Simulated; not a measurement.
**RbBi2As2: a trial structure relaxed**

Where does RbBi2As2 go from the start given, ThCr2Si2 type (I4/mmm, No. 139)?

Method: DFT PBE, scalar-relativistic, plane waves, PAW.

1 further run of the same task is left out (it didn't finish).

## Step 1: The system as given

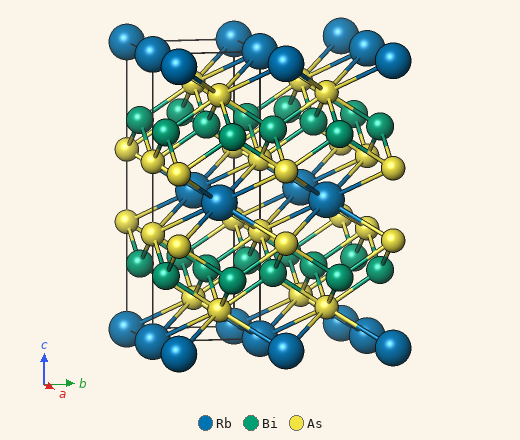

Start, viewed slightly off an axis; rubidium blue, bismuth teal, arsenic yellow. 2×2×1 cells are drawn. Atoms on the faces are drawn again on the opposite ones. The cell drawn here is the conventional one.

Coordinates:

```cif
data_structure
_symmetry_space_group_name_H-M 'P 1'
_symmetry_Int_Tables_number 1
_cell_length_a 7.0900
_cell_length_b 7.0900
_cell_length_c 7.0900
_cell_angle_alpha 140.794
_cell_angle_beta 140.794
_cell_angle_gamma 56.650
_cell_volume 141.26
loop_
_atom_site_label
_atom_site_type_symbol
_atom_site_fract_x
_atom_site_fract_y
_atom_site_fract_z
_atom_site_occupancy
Rb1 Rb 0.00000 0.00000 0.00000 1
Bi1 Bi 0.25000 0.75000 0.50000 1
Bi2 Bi 0.75000 0.25000 0.50000 1
As1 As 0.62600 0.62600 0.00000 1
As2 As 0.37400 0.37400 0.00000 1
```

## Step 2: A first look at the start

The input, input.yaml:

```yaml
crystal:
  lattice:
    - [-2.3787041168, 2.3787041168, 6.2411543659]
    - [2.3787041168, -2.3787041168, 6.2411543659]
    - [2.3787041168, 2.3787041168, -6.2411543659]
  atoms:
    - { symbol: Rb, position: [0.0, 0.0, 0.0] }
    - { symbol: Bi, position: [0.25, 0.75, 0.5] }
    - { symbol: Bi, position: [0.75, 0.25, 0.5] }
    - { symbol: As, position: [0.626, 0.626, 0.0] }
    - { symbol: As, position: [0.374, 0.374, 0.0] }
basis:
  ecutwfc: 420
kpoints:
  mp_grid: { grid: [6, 6, 6] }
hamiltonian:
  xc: pbe
scf:
  occupations: { method: gaussian, width: 0.1 }
  lower_state_search: "off"
output:
  forces: true
  stress: true
  eigenvalues: true
```

Launch:

```sh
dft run input.yaml --threads 1 --pin off --max-ram 2560MiB --backend cpu --events-out ev --progress --plain --runs-dir out
```

The log of the run, cut to the lines that bear on the results:

```text
Warning: RAYON_NUM_THREADS=1 ignored (pool sized by the plan → 1); use --threads N
[...]
Pseudopotentials: kind: paw
Pseudopotential: Rb, paw, valence charge 9, recommended cutoff 420 eV (normal), Rb.paw
Pseudopotential: Bi, paw, valence charge 15, recommended cutoff 420 eV (normal), Bi.paw
Pseudopotential: As, paw, valence charge 15, recommended cutoff 420 eV (normal), As.paw
Functional definition: PBE
[...]
Crystal: 5 atoms, lattice volume = 141.256 Å³
Basis set: ecut = 420 eV, 2757 PW (Γ), FFT grids on a1+a3, a2+a3, a3, exchange–correlation on 64×64×96 points (8 copies of the dense FFT grid, shifted against one another)
Bands: 42, of which v1, the nominal top of the filled ones, is band 35 counted from 1 (34 counted from 0)
[...]
SCF converged after 7 iterations
Free energy (F): -37771.848705 eV
[...]
E sigma→0 (E₀):  -37771.836829 eV
Entropy (-TS):   -0.023751 eV (-4.750 meV/atom)
Fermi energy:    10.659214 eV
[...]
--- Forces (eV/Å), atoms counted from 1 ---
  atom   1  Rb     0.00000000     0.00000000    -0.00000000
  atom   2  Bi     0.00000000     0.00000000     0.00000000
  atom   3  Bi    -0.00000000    -0.00000000     0.00000000
  atom   4  As     0.00000000    -0.00000000    -1.13985815
  atom   5  As     0.00000000     0.00000000     1.13985815
[...]
--- Stress (GPa, compression-positive) ---
       12.791564      -0.000000      -0.000000
       -0.000000      12.791564      -0.000000
        0.000000      -0.000000       9.132841
  P = ⅓ Tr σ = 11.5720 GPa (115.720 kbar)
--- Band table (eV; the first three rows and the last of 30) ---
[...]
```

Wall time 10 s (1 thread of Arm Neoverse V2, shared host); peak memory 0.45 GiB.

Read-out: pressure 11.6 GPa, largest force 1.14 eV/Å, gap on this mesh none (metal). Stress or forces are large, so a loose relaxation on a coarse mesh comes first.

(Part 1 of 3 ends here.)
